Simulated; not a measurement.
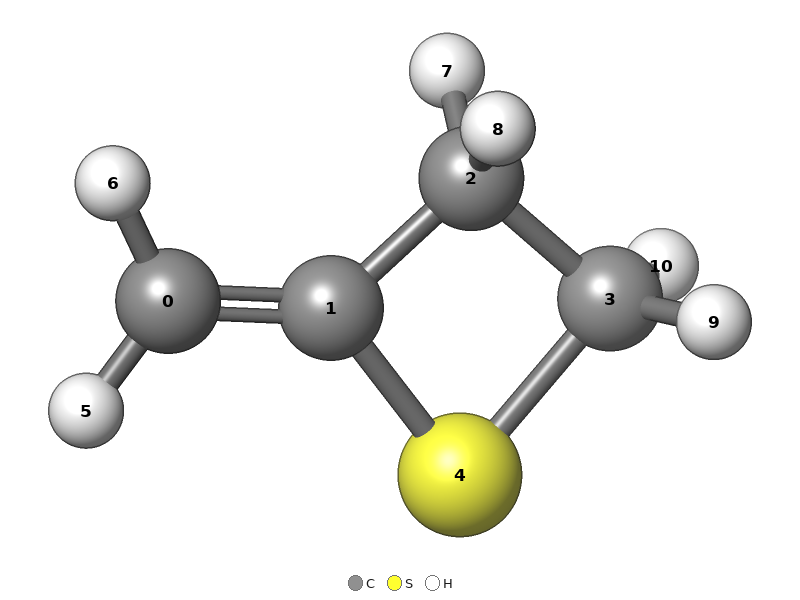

The picture shows the input geometry. Atoms are numbered from 0, in the order of the input.

The calculation was set up as follows.

```yaml
crystal:
  periodic: [false, false, false]
  atoms:
    - {symbol: C, position_ang: [-0.552512, 1.800956, -0.647151]}
    - {symbol: C, position_ang: [-0.104722, 0.721329, -0.026012]}
    - {symbol: C, position_ang: [-0.072274, -0.740358, -0.396387]}
    - {symbol: C, position_ang: [0.594401, -1.215550, 0.907984]}
    - {symbol: S, position_ang: [0.667507, 0.497970, 1.543158]}
    - {symbol: H, position_ang: [-0.484228, 2.787051, -0.204759]}
    - {symbol: H, position_ang: [-1.004745, 1.717544, -1.628846]}
    - {symbol: H, position_ang: [-1.065973, -1.164464, -0.556725]}
    - {symbol: H, position_ang: [0.529104, -0.940421, -1.286007]}
    - {symbol: H, position_ang: [1.581810, -1.658304, 0.786093]}
    - {symbol: H, position_ang: [-0.022969, -1.862752, 1.529251]}
basis:
  gaussian: {orbitals: def2-SVP}
hamiltonian: {xc: {name: revPBE}, dispersion: d3bjatm}
md: {timestep: 1 fs, n_steps: 20, ensemble: nve, temperature: 700, initial_velocities: maxwell_boltzmann, seed: 167}
```

Command:

```sh
dft run in.yaml --threads 4 --pin off --events-out ev --progress --plain --max-ram 10444MiB
```

Result (its end):

```
mean field -15069.92739225 eV, -553.8096169016 hartree, gradient 2.2e-5 eV, S^2 0.000000; 1 other end points of the search recorded, 0 dependent functions left out
the calculation of the forces begins
reference -15069.92743193 eV, -553.8096183597 hartree; 23, 23 occupied and 81, 81 virtual orbitals, 1185 factors
md step    20: t =    20.00 fs  T =   273.2 K  F+E_penalty+E_count = -15070.59202208 eV  E_kin = 0.317870 eV  conserved = -15070.27415220 eV  (31 SCF iters, 3 dispersion substeps)
Total energy: -15070.59206176 eV, -553.8340430553 hartree
Atom 0 at    -0.607936     1.787254    -0.763434 Å, force     1.665252     1.695467     4.213942 eV/Å
Atom 1 at    -0.106855     0.798432    -0.010426 Å, force     0.343275    -1.416601     0.414827 eV/Å
Atom 2 at    -0.095031    -0.689655    -0.414064 Å, force     3.313181     0.927280     1.209987 eV/Å
Atom 3 at     0.582672    -1.262806     0.882767 Å, force    -0.405945     1.707138    -0.244440 eV/Å
Atom 4 at     0.702786     0.475278     1.608585 Å, force    -0.405597     0.234913    -0.710816 eV/Å
Atom 5 at    -0.661693     2.859051    -0.541111 Å, force     0.196482     0.093035     0.437112 eV/Å
Atom 6 at    -0.958989     1.542345    -1.662027 Å, force    -1.775743    -1.354526    -4.388127 eV/Å
Atom 7 at    -1.041361    -1.082830    -0.507459 Å, force    -2.852922    -1.168047    -0.833716 eV/Å
Atom 8 at     0.592513    -0.879885    -1.265959 Å, force    -0.499958    -0.031236    -0.236874 eV/Å
Atom 9 at     1.551161    -1.697560     0.721745 Å, force     1.144504    -0.338007    -0.192862 eV/Å
Atom 10 at     0.026050    -1.937277     1.523854 Å, force    -0.722529    -0.349416     0.330967 eV/Å
Dipole moment:    -0.037186    -0.324122    -0.182725 e Å
```

The run converged.

Run time: the run behind this (11 atoms in its input) took 12 s of wall time on 4 threads (processor not recorded). The program was a development build.
